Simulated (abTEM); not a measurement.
# Monolayer ZrS₂: contrast against defocus

Monolayer ZrS₂, with a = 3.681 Å in the plane. Simulated picture (abTEM, multislice) for a parallel beam of 80 keV electrons through the single layer, with a spherical aberration of 10 µm and a 35 mrad aperture. Underfocus counts as positive. On the right, the intensity at the marked columns in five pictures at separate settings of the focus.

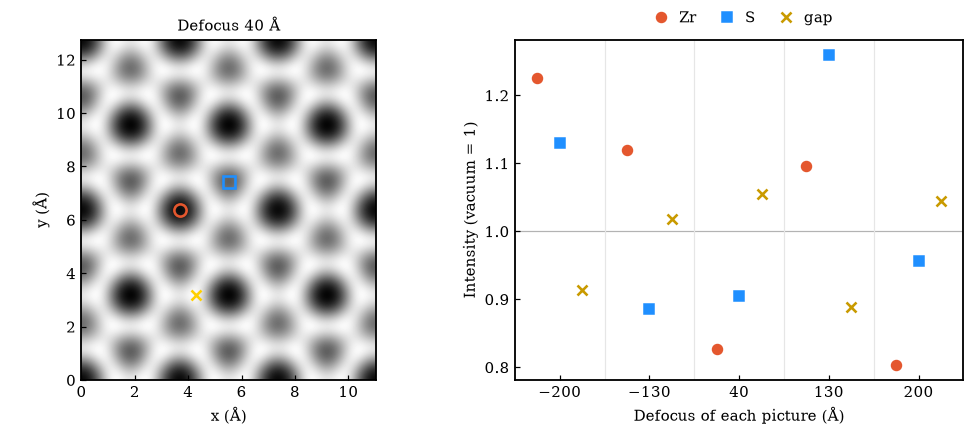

The Zr column is dark at a defocus of 200 Å (0.80 of the vacuum level) and bright at −200 Å (1.23). Whether atoms look dark or bright is a matter of focus, which is why such pictures are read beside a simulation. In the picture shown, the darkest of these places is the Zr column (0.83) and the brightest the gap (1.05).

Run time: 5.2 s on 1 thread of Arm Neoverse V1, shared host (abTEM, HRTEM image, ZrS2).
